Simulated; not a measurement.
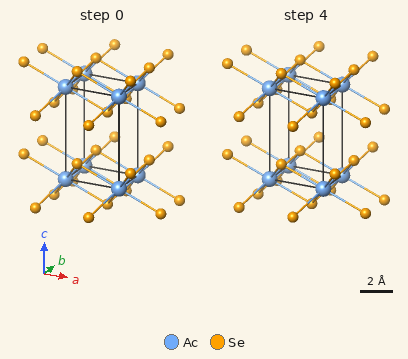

The structure of crystalline AcSe2 (built on the CdI2 type) before (left) and after (right) a relaxation, at one scale.

The picture is a ball-and-stick view of the cell of the calculation, seen slightly off an axis.

Level of theory: DFT PBE, scalar-relativistic, plane waves, PAW. (plane-wave cutoff 600 eV; k-point mesh 8 × 8 × 6; occupations gaussian; smearing width 0.05 eV; no spin polarisation; cell relaxed at fixed volume; force threshold 0.01 eV/Å; at most 40 steps)

Question: What changed between the two?

Answer: After 3 accepted moves (4 points after the start) the energy has fallen by 3.0 meV per cell of the calculation. The largest force component goes from 0.033 to 0.0013 eV/Å. Pressure: −0.75 GPa at the start and −0.88 GPa at the end. The SCF was repeated once at an unchanged geometry on a basis and grid sized afresh for the cell, which shifted the energy by less than 0.05 meV per cell of the calculation at most. The largest moves relative to the cell, 0.011 Å, are those of Se atoms. Ac stays in place. The drawn cell changes at constant volume: a = b 4.747 → 4.783 Å (+0.8 %), c 5.950 → 5.860 Å (−1.5 %). The space group stays P-3m1 (No. 164). The run took of the order of 4 core-minutes on a shared host.
